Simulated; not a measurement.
# Molecular dynamics of CH₇AlClN (part 1 of 3)

CH₇AlClN, computed with RKS PBE/6-31G*.

It belongs to a series of runs on one base structure; here: dynamics from the highest image of the converged band.

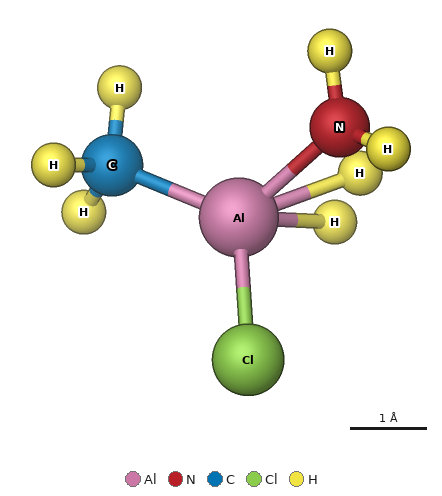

The input geometry (ball-and-stick view, seen at a tilt). Sticks mark near contacts. Bond lengths as drawn: Al–C 1.96 Å, Al–Cl 2.14 Å, Al–H 1.84 Å, Al–N 1.91 Å, C–H 1.10 Å and H–N 1.02 Å.

**Summary**

- outcome: finished
- mean temperature over the second half: 648 K
- trajectory: 200 steps, 100 fs
- ensemble: nve
- temperature in the input: 300.0 K
- time step: 0.5 fs
- potential energy (last step): −21749.1685 eV
- mean-field energy (last step): −21749.1685 eV
- largest force (length of the vector) (last step): 2.143 eV/Å
- hardware: 2 threads of Intel Xeon @ 2.50GHz (Skylake/Cascade Lake), 12 GiB of memory available, shared host
- wall time: 6.2 min (CPU time 12 min)
- peak memory: 0.15 GiB

**Notes**

So short a trajectory is not equilibrated.

**The input**
```yaml
crystal:
  periodic: [false, false, false]
  atoms:
    - { symbol: Al, position_ang: [-0.311937, 0.375959, 0.308469] }
    - { symbol: "N", position_ang: [1.505343, 0.019615, 0.786496] }
    - { symbol: C, position_ang: [-0.982615, -0.12735, -1.460762] }
    - { symbol: Cl, position_ang: [-1.06781, 2.076217, 1.371284] }
    - { symbol: H, position_ang: [0.520418, -0.848861, 1.395248] }
    - { symbol: H, position_ang: [-0.461447, -1.038772, 1.479822] }
    - { symbol: H, position_ang: [2.176337, -0.40072, 0.137096] }
    - { symbol: H, position_ang: [1.99426, 0.618373, 1.458247] }
    - { symbol: H, position_ang: [-2.039319, -0.444692, -1.414916] }
    - { symbol: H, position_ang: [-0.92825, 0.728519, -2.157039] }
    - { symbol: H, position_ang: [-0.404981, -0.958188, -1.903941] }
basis:
  gaussian: { orbitals: "6-31G*" }
hamiltonian:
  xc: pbe
md:
  timestep: 0.5
  n_steps: 200
  ensemble: nve
  temperature: 300.0
  initial_velocities: maxwell_boltzmann
  seed: 11590
```

Run as:
```bash
dft run input.yaml --threads 2 --pin off --max-ram 3072MiB --backend cpu --events-out ev --progress --plain --runs-dir out
```

**Log**
```
Engine: dft, x86_64-unknown-linux-gnu
Functional definition: PBE
  parameter kappa = 0.804
  parameter beta = 0.06672455060314922
  exchange = pbe_x(kappa = kappa, mu = beta*pi^2/3)
  correlation = pbe_c(beta = beta)
1098 factors; their error is unknown
mean field evaluation 1: about -21735.7119 eV, gradient 7.8e1 eV
mean field evaluation 2: about -21704.9143 eV, gradient 1.3e2 eV
mean field evaluation 4: about -21748.6608 eV, gradient 1.1e1 eV
mean field evaluation 8: about -21748.9289 eV, gradient 1.8e-1 eV
mean field evaluation 16: about -21748.8870 eV, gradient 8.3e-5 eV
mean field -21748.88697370 eV, -799.2568543586 hartree, gradient 2.0e-5 eV, S^2 0.000000; 0 other end points of the search recorded, 0 dependent functions left out
the calculation of the forces begins
reference -21748.88701347 eV, -799.2568558199 hartree; 25, 25 occupied and 57, 57 virtual orbitals, 1098 factors
md step     0: t =     0.00 fs  T =   300.0 K  F+E_penalty+E_count = -21748.88697370 eV  E_kin = 0.349002 eV  conserved = -21748.53797171 eV  (26 SCF iters)
these checks for a lower state are left out or cut short: starts, cluster_reference, orbital_swaps, neighbouring_geometries, increment
1098 factors; their error is unknown
mean field -21748.88067224 eV, -799.2566227839 hartree, gradient 2.0e-5 eV, S^2 0.000000; 0 other end points of the search recorded, 0 dependent functions left out
the calculation of the forces begins
reference -21748.88071197 eV, -799.2566242440 hartree; 25, 25 occupied and 57, 57 virtual orbitals, 1098 factors
md step     1: t =     0.50 fs  T =   294.7 K  F+E_penalty+E_count = -21748.88067224 eV  E_kin = 0.342787 eV  conserved = -21748.53788504 eV  (28 SCF iters)
[... from here on the SCF iterations and repeated set-up lines of each step are left out, up to the last step ...]
md step     2: t =     1.00 fs  T =   279.3 K  F+E_penalty+E_count = -21748.86256463 eV  E_kin = 0.324904 eV  conserved = -21748.53766095 eV  (28 SCF iters)
md step     3: t =     1.50 fs  T =   256.9 K  F+E_penalty+E_count = -21748.83617971 eV  E_kin = 0.298808 eV  conserved = -21748.53737130 eV  (28 SCF iters)
md step     4: t =     2.00 fs  T =   231.3 K  F+E_penalty+E_count = -21748.80611512 eV  E_kin = 0.269025 eV  conserved = -21748.53709043 eV  (28 SCF iters)
md step     5: t =     2.50 fs  T =   206.3 K  F+E_penalty+E_count = -21748.77685579 eV  E_kin = 0.239980 eV  conserved = -21748.53687578 eV  (28 SCF iters)
md step     6: t =     3.00 fs  T =   184.9 K  F+E_penalty+E_count = -21748.75183256 eV  E_kin = 0.215069 eV  conserved = -21748.53676316 eV  (29 SCF iters)
md step     7: t =     3.50 fs  T =   168.6 K  F+E_penalty+E_count = -21748.73285931 eV  E_kin = 0.196100 eV  conserved = -21748.53675928 eV  (28 SCF iters)
md step     8: t =     4.00 fs  T =   157.4 K  F+E_penalty+E_count = -21748.72001269 eV  E_kin = 0.183167 eV  conserved = -21748.53684583 eV  (28 SCF iters)
md step     9: t =     4.50 fs  T =   150.4 K  F+E_penalty+E_count = -21748.71192731 eV  E_kin = 0.174944 eV  conserved = -21748.53698295 eV  (29 SCF iters)
md step    10: t =     5.00 fs  T =   145.6 K  F+E_penalty+E_count = -21748.70644617 eV  E_kin = 0.169331 eV  conserved = -21748.53711560 eV  (29 SCF iters)
md step    11: t =     5.50 fs  T =   141.2 K  F+E_penalty+E_count = -21748.70150181 eV  E_kin = 0.164314 eV  conserved = -21748.53718759 eV  (29 SCF iters)
md step    12: t =     6.00 fs  T =   136.5 K  F+E_penalty+E_count = -21748.69600156 eV  E_kin = 0.158841 eV  conserved = -21748.53716035 eV  (30 SCF iters)
md step    13: t =     6.50 fs  T =   131.8 K  F+E_penalty+E_count = -21748.69040656 eV  E_kin = 0.153372 eV  conserved = -21748.53703471 eV  (29 SCF iters)
md step    14: t =     7.00 fs  T =   128.8 K  F+E_penalty+E_count = -21748.68669389 eV  E_kin = 0.149835 eV  conserved = -21748.53685872 eV  (30 SCF iters)
md step    15: t =     7.50 fs  T =   129.7 K  F+E_penalty+E_count = -21748.68759275 eV  E_kin = 0.150879 eV  conserved = -21748.53671361 eV  (29 SCF iters)
md step    16: t =     8.00 fs  T =   136.4 K  F+E_penalty+E_count = -21748.69532881 eV  E_kin = 0.158651 eV  conserved = -21748.53667741 eV  (30 SCF iters)
md step    17: t =     8.50 fs  T =   149.3 K  F+E_penalty+E_count = -21748.71043193 eV  E_kin = 0.173647 eV  conserved = -21748.53678528 eV  (29 SCF iters)
md step    18: t =     9.00 fs  T =   166.9 K  F+E_penalty+E_count = -21748.73120830 eV  E_kin = 0.194199 eV  conserved = -21748.53700893 eV  (27 SCF iters)
md step    19: t =     9.50 fs  T =   186.5 K  F+E_penalty+E_count = -21748.75417627 eV  E_kin = 0.216906 eV  conserved = -21748.53726999 eV  (29 SCF iters)
md step    20: t =    10.00 fs  T =   204.4 K  F+E_penalty+E_count = -21748.77526517 eV  E_kin = 0.237787 eV  conserved = -21748.53747816 eV  (30 SCF iters)
md step    21: t =    10.50 fs  T =   218.0 K  F+E_penalty+E_count = -21748.79120168 eV  E_kin = 0.253630 eV  conserved = -21748.53757159 eV  (29 SCF iters)
md step    22: t =    11.00 fs  T =   226.0 K  F+E_penalty+E_count = -21748.80047455 eV  E_kin = 0.262937 eV  conserved = -21748.53753764 eV  (29 SCF iters)
md step    23: t =    11.50 fs  T =   228.8 K  F+E_penalty+E_count = -21748.80355186 eV  E_kin = 0.266143 eV  conserved = -21748.53740903 eV  (29 SCF iters)
md step    24: t =    12.00 fs  T =   227.9 K  F+E_penalty+E_count = -21748.80239671 eV  E_kin = 0.265153 eV  conserved = -21748.53724386 eV  (29 SCF iters)
md step    25: t =    12.50 fs  T =   225.6 K  F+E_penalty+E_count = -21748.79957849 eV  E_kin = 0.262476 eV  conserved = -21748.53710273 eV  (29 SCF iters)
md step    26: t =    13.00 fs  T =   223.8 K  F+E_penalty+E_count = -21748.79733683 eV  E_kin = 0.260306 eV  conserved = -21748.53703080 eV  (29 SCF iters)
md step    27: t =    13.50 fs  T =   223.4 K  F+E_penalty+E_count = -21748.79688221 eV  E_kin = 0.259835 eV  conserved = -21748.53704754 eV  (29 SCF iters)
md step    28: t =    14.00 fs  T =   224.3 K  F+E_penalty+E_count = -21748.79809969 eV  E_kin = 0.260956 eV  conserved = -21748.53714330 eV  (30 SCF iters)
md step    29: t =    14.50 fs  T =   225.6 K  F+E_penalty+E_count = -21748.79972062 eV  E_kin = 0.262442 eV  conserved = -21748.53727878 eV  (29 SCF iters)
md step    30: t =    15.00 fs  T =   225.7 K  F+E_penalty+E_count = -21748.79995608 eV  E_kin = 0.262566 eV  conserved = -21748.53739025 eV  (29 SCF iters)
md step    31: t =    15.50 fs  T =   223.6 K  F+E_penalty+E_count = -21748.79749135 eV  E_kin = 0.260086 eV  conserved = -21748.53740517 eV  (29 SCF iters)
md step    32: t =    16.00 fs  T =   219.4 K  F+E_penalty+E_count = -21748.79256574 eV  E_kin = 0.255289 eV  conserved = -21748.53727638 eV  (30 SCF iters)
md step    33: t =    16.50 fs  T =   215.4 K  F+E_penalty+E_count = -21748.78760424 eV  E_kin = 0.250577 eV  conserved = -21748.53702717 eV  (29 SCF iters)
md step    34: t =    17.00 fs  T =   214.9 K  F+E_penalty+E_count = -21748.78675391 eV  E_kin = 0.249984 eV  conserved = -21748.53677041 eV  (29 SCF iters)
md step    35: t =    17.50 fs  T =   221.3 K  F+E_penalty+E_count = -21748.79412556 eV  E_kin = 0.257474 eV  conserved = -21748.53665156 eV  (29 SCF iters)
md step    36: t =    18.00 fs  T =   236.3 K  F+E_penalty+E_count = -21748.81163060 eV  E_kin = 0.274894 eV  conserved = -21748.53673629 eV  (30 SCF iters)
md step    37: t =    18.50 fs  T =   258.8 K  F+E_penalty+E_count = -21748.83802884 eV  E_kin = 0.301075 eV  conserved = -21748.53695427 eV  (27 SCF iters)
md step    38: t =    19.00 fs  T =   286.1 K  F+E_penalty+E_count = -21748.86995669 eV  E_kin = 0.332786 eV  conserved = -21748.53717101 eV  (31 SCF iters)
md step    39: t =    19.50 fs  T =   315.1 K  F+E_penalty+E_count = -21748.90392553 eV  E_kin = 0.366623 eV  conserved = -21748.53730265 eV  (31 SCF iters)
md step    40: t =    20.00 fs  T =   344.1 K  F+E_penalty+E_count = -21748.93766406 eV  E_kin = 0.400315 eV  conserved = -21748.53734884 eV  (31 SCF iters)
md step    41: t =    20.50 fs  T =   372.1 K  F+E_penalty+E_count = -21748.97024335 eV  E_kin = 0.432895 eV  conserved = -21748.53734818 eV  (30 SCF iters)
md step    42: t =    21.00 fs  T =   399.0 K  F+E_penalty+E_count = -21749.00155356 eV  E_kin = 0.464222 eV  conserved = -21748.53733158 eV  (29 SCF iters)
md step    43: t =    21.50 fs  T =   425.1 K  F+E_penalty+E_count = -21749.03180564 eV  E_kin = 0.494489 eV  conserved = -21748.53731692 eV  (30 SCF iters)
md step    44: t =    22.00 fs  T =   450.3 K  F+E_penalty+E_count = -21749.06119984 eV  E_kin = 0.523876 eV  conserved = -21748.53732430 eV  (30 SCF iters)
md step    45: t =    22.50 fs  T =   474.7 K  F+E_penalty+E_count = -21749.08956888 eV  E_kin = 0.552183 eV  conserved = -21748.53738625 eV  (29 SCF iters)
md step    46: t =    23.00 fs  T =   497.2 K  F+E_penalty+E_count = -21749.11589008 eV  E_kin = 0.578357 eV  conserved = -21748.53753304 eV  (30 SCF iters)
md step    47: t =    23.50 fs  T =   515.9 K  F+E_penalty+E_count = -21749.13790013 eV  E_kin = 0.600143 eV  conserved = -21748.53775674 eV  (30 SCF iters)
md step    48: t =    24.00 fs  T =   528.1 K  F+E_penalty+E_count = -21749.15233652 eV  E_kin = 0.614364 eV  conserved = -21748.53797288 eV  (30 SCF iters)
md step    49: t =    24.50 fs  T =   531.5 K  F+E_penalty+E_count = -21749.15632524 eV  E_kin = 0.618306 eV  conserved = -21748.53801953 eV  (29 SCF iters)
md step    50: t =    25.00 fs  T =   526.1 K  F+E_penalty+E_count = -21749.14982278 eV  E_kin = 0.612078 eV  conserved = -21748.53774519 eV  (29 SCF iters)
md step    51: t =    25.50 fs  T =   516.2 K  F+E_penalty+E_count = -21749.13766824 eV  E_kin = 0.600476 eV  conserved = -21748.53719186 eV  (30 SCF iters)
md step    52: t =    26.00 fs  T =   508.8 K  F+E_penalty+E_count = -21749.12860799 eV  E_kin = 0.591908 eV  conserved = -21748.53669965 eV  (29 SCF iters)
md step    53: t =    26.50 fs  T =   510.1 K  F+E_penalty+E_count = -21749.13009542 eV  E_kin = 0.593418 eV  conserved = -21748.53667732 eV  (29 SCF iters)
md step    54: t =    27.00 fs  T =   520.2 K  F+E_penalty+E_count = -21749.14238862 eV  E_kin = 0.605215 eV  conserved = -21748.53717371 eV  (30 SCF iters)
md step    55: t =    27.50 fs  T =   533.0 K  F+E_penalty+E_count = -21749.15791360 eV  E_kin = 0.620108 eV  conserved = -21748.53780523 eV  (31 SCF iters)
md step    56: t =    28.00 fs  T =   540.5 K  F+E_penalty+E_count = -21749.16687584 eV  E_kin = 0.628734 eV  conserved = -21748.53814189 eV  (28 SCF iters)
md step    57: t =    28.50 fs  T =   537.9 K  F+E_penalty+E_count = -21749.16375945 eV  E_kin = 0.625727 eV  conserved = -21748.53803229 eV  (31 SCF iters)
md step    58: t =    29.00 fs  T =   526.3 K  F+E_penalty+E_count = -21749.14988915 eV  E_kin = 0.612298 eV  conserved = -21748.53759133 eV  (31 SCF iters)
md step    59: t =    29.50 fs  T =   511.3 K  F+E_penalty+E_count = -21749.13187888 eV  E_kin = 0.594837 eV  conserved = -21748.53704234 eV  (31 SCF iters)
md step    60: t =    30.00 fs  T =   499.9 K  F+E_penalty+E_count = -21749.11819838 eV  E_kin = 0.581596 eV  conserved = -21748.53660248 eV  (31 SCF iters)
md step    61: t =    30.50 fs  T =   497.9 K  F+E_penalty+E_count = -21749.11569378 eV  E_kin = 0.579260 eV  conserved = -21748.53643370 eV  (29 SCF iters)
md step    62: t =    31.00 fs  T =   507.5 K  F+E_penalty+E_count = -21749.12698339 eV  E_kin = 0.590372 eV  conserved = -21748.53661185 eV  (30 SCF iters)
md step    63: t =    31.50 fs  T =   526.2 K  F+E_penalty+E_count = -21749.14928852 eV  E_kin = 0.612195 eV  conserved = -21748.53709378 eV  (29 SCF iters)
md step    64: t =    32.00 fs  T =   548.0 K  F+E_penalty+E_count = -21749.17519464 eV  E_kin = 0.637496 eV  conserved = -21748.53769853 eV  (29 SCF iters)
md step    65: t =    32.50 fs  T =   565.1 K  F+E_penalty+E_count = -21749.19558588 eV  E_kin = 0.657454 eV  conserved = -21748.53813203 eV  (29 SCF iters)
md step    66: t =    33.00 fs  T =   572.6 K  F+E_penalty+E_count = -21749.20419753 eV  E_kin = 0.666078 eV  conserved = -21748.53811989 eV  (29 SCF iters)
md step    67: t =    33.50 fs  T =   570.7 K  F+E_penalty+E_count = -21749.20160250 eV  E_kin = 0.663951 eV  conserved = -21748.53765152 eV  (29 SCF iters)
md step    68: t =    34.00 fs  T =   565.5 K  F+E_penalty+E_count = -21749.19504574 eV  E_kin = 0.657927 eV  conserved = -21748.53711886 eV  (29 SCF iters)
md step    69: t =    34.50 fs  T =   563.5 K  F+E_penalty+E_count = -21749.19251289 eV  E_kin = 0.655502 eV  conserved = -21748.53701082 eV  (30 SCF iters)
md step    70: t =    35.00 fs  T =   565.9 K  F+E_penalty+E_count = -21749.19567495 eV  E_kin = 0.658299 eV  conserved = -21748.53737593 eV  (29 SCF iters)
md step    71: t =    35.50 fs  T =   568.5 K  F+E_penalty+E_count = -21749.19915432 eV  E_kin = 0.661360 eV  conserved = -21748.53779422 eV  (30 SCF iters)
md step    72: t =    36.00 fs  T =   566.1 K  F+E_penalty+E_count = -21749.19651049 eV  E_kin = 0.658621 eV  conserved = -21748.53788990 eV  (29 SCF iters)
md step    73: t =    36.50 fs  T =   557.2 K  F+E_penalty+E_count = -21749.18591079 eV  E_kin = 0.648269 eV  conserved = -21748.53764229 eV  (30 SCF iters)
md step    74: t =    37.00 fs  T =   544.6 K  F+E_penalty+E_count = -21749.17079024 eV  E_kin = 0.633532 eV  conserved = -21748.53725793 eV  (30 SCF iters)
md step    75: t =    37.50 fs  T =   532.9 K  F+E_penalty+E_count = -21749.15693977 eV  E_kin = 0.619998 eV  conserved = -21748.53694186 eV  (28 SCF iters)
md step    76: t =    38.00 fs  T =   526.5 K  F+E_penalty+E_count = -21749.14929279 eV  E_kin = 0.612483 eV  conserved = -21748.53680985 eV  (30 SCF iters)
md step    77: t =    38.50 fs  T =   527.0 K  F+E_penalty+E_count = -21749.14998308 eV  E_kin = 0.613088 eV  conserved = -21748.53689546 eV  (31 SCF iters)
md step    78: t =    39.00 fs  T =   533.4 K  F+E_penalty+E_count = -21749.15773644 eV  E_kin = 0.620567 eV  conserved = -21748.53716982 eV  (31 SCF iters)
md step    79: t =    39.50 fs  T =   542.3 K  F+E_penalty+E_count = -21749.16836193 eV  E_kin = 0.630827 eV  conserved = -21748.53753446 eV  (31 SCF iters)
md step    80: t =    40.00 fs  T =   549.0 K  F+E_penalty+E_count = -21749.17642600 eV  E_kin = 0.638622 eV  conserved = -21748.53780352 eV  (30 SCF iters)
md step    81: t =    40.50 fs  T =   550.6 K  F+E_penalty+E_count = -21749.17823831 eV  E_kin = 0.640494 eV  conserved = -21748.53774428 eV  (30 SCF iters)
md step    82: t =    41.00 fs  T =   548.5 K  F+E_penalty+E_count = -21749.17532083 eV  E_kin = 0.638069 eV  conserved = -21748.53725137 eV  (30 SCF iters)
md step    83: t =    41.50 fs  T =   549.3 K  F+E_penalty+E_count = -21749.17563295 eV  E_kin = 0.639049 eV  conserved = -21748.53658395 eV  (31 SCF iters)
md step    84: t =    42.00 fs  T =   561.3 K  F+E_penalty+E_count = -21749.18934674 eV  E_kin = 0.653039 eV  conserved = -21748.53630771 eV  (31 SCF iters)
md step    85: t =    42.50 fs  T =   587.8 K  F+E_penalty+E_count = -21749.22051584 eV  E_kin = 0.683768 eV  conserved = -21748.53674774 eV  (30 SCF iters)
md step    86: t =    43.00 fs  T =   623.1 K  F+E_penalty+E_count = -21749.26247527 eV  E_kin = 0.724895 eV  conserved = -21748.53757986 eV  (29 SCF iters)
```
